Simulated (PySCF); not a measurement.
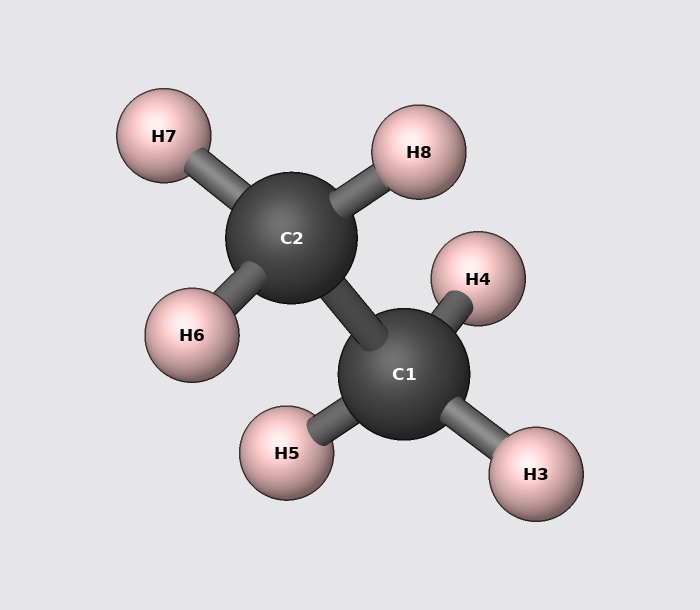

The questions are on isotropic NMR shieldings of the H atoms. Geometry: a frame of a GFN2-xTB molecular-dynamics simulation, not a minimum. Level of theory: GIAO PBE0/pcSseg-1 NMR shielding, non-relativistic, gas phase (PySCF 2.14.0).

> Which H atom is the most shielded (lowest chemical shift)?

H5 (31.00 ppm).

> Which H atom is the least shielded (highest chemical shift)?

H7 (29.25 ppm).

> How wide is the range of H shifts?

1.75 ppm.

List the isotropic NMR shieldings of the H atoms.

```csv
atom,σ (ppm)
H3,29.43
H4,30.64
H5,31.00
H6,30.33
H7,29.25
H8,30.32
```

Timing: the PBE0/pcSseg-1 NMR shielding run behind this (8 atoms in its input) took 6.5 s of wall time on one thread (processor not recorded).
